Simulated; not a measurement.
# Counting the atoms in a cell of MgSnO₃

MgSnO₃, tetragonal, space group P4/mbm (No. 127), with a = 5.489 Å and c = 3.926 Å. Cell and atoms were relaxed with PBEsol.

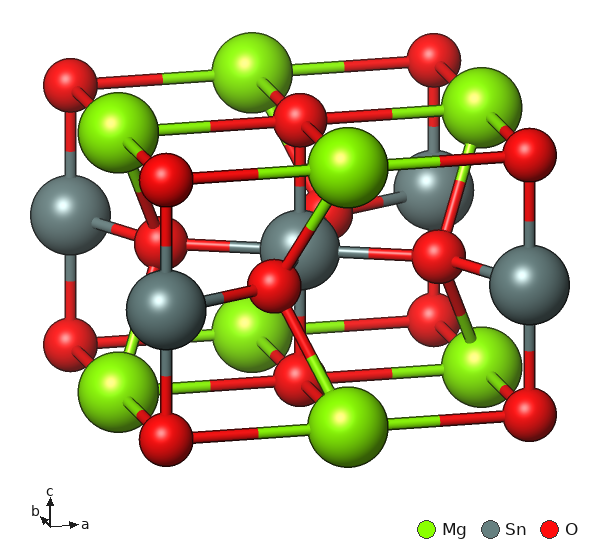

An atom on a face belongs half to this cell, one on an edge a quarter and one at a corner an eighth, since the neighbouring cells share it. That gives:

| element | place | drawn | share of each | atoms |
| --- | --- | --- | --- | --- |
| Mg | on an edge | 8 | 1/4 | 2 |
| Sn | on an edge | 4 | 1/4 | 1 |
| Sn | inside | 1 | 1 | 1 |
| O | at a corner | 8 | 1/8 | 1 |
| O | on a face | 2 | 1/2 | 1 |
| O | inside | 4 | 1 | 4 |

So the cell holds 2 Mg, 2 Sn and 6 O, which is two formula units of MgSnO₃.

Its volume is 118.31 Å³ and the atoms in it weigh 382.02 u, so the density is 382.02 × 1.6605 / 118.31 = 5.36 g/cm³.

This arrangement was built for the calculation; it isn't taken from a measured crystal.

Run time: 27 s on 8 threads of Arm Neoverse V2, shared host (cell relaxation, PBEsol, MgSnO3, 10 atoms, k-mesh 6×6×6, cutoff 420 eV).
